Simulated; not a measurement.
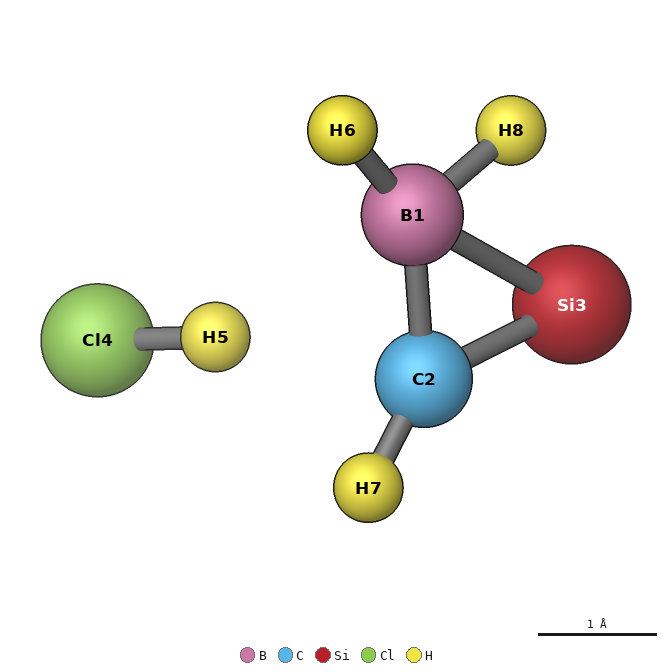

Numbered structure. The geometry was computed by an optimisation with PBE0-D4/def2-TZVP. No frequency run is at hand to confirm it as a minimum.

Estimate the angles C2–B1–Si3, C2–B1–H6, C2–B1–H8, Si3–B1–H6, Si3–B1–H8, H6–B1–H8, B1–C2–Si3, B1–C2–H7, Si3–C2–H7, B1–Si3–C2.

```csv
angle,degrees
C2–B1–Si3,55.0
C2–B1–H6,141.7
C2–B1–H8,110.0
Si3–B1–H6,163.3
Si3–B1–H8,55.1
H6–B1–H8,108.3
B1–C2–Si3,82.5
B1–C2–H7,135.8
Si3–C2–H7,141.6
B1–Si3–C2,42.5
```

The PBE0-D4/def2-TZVP run behind this (8 atoms in its input) needed 68 s of wall time on 2 threads of Arm Neoverse V1. The host was shared, and the program was a development build.
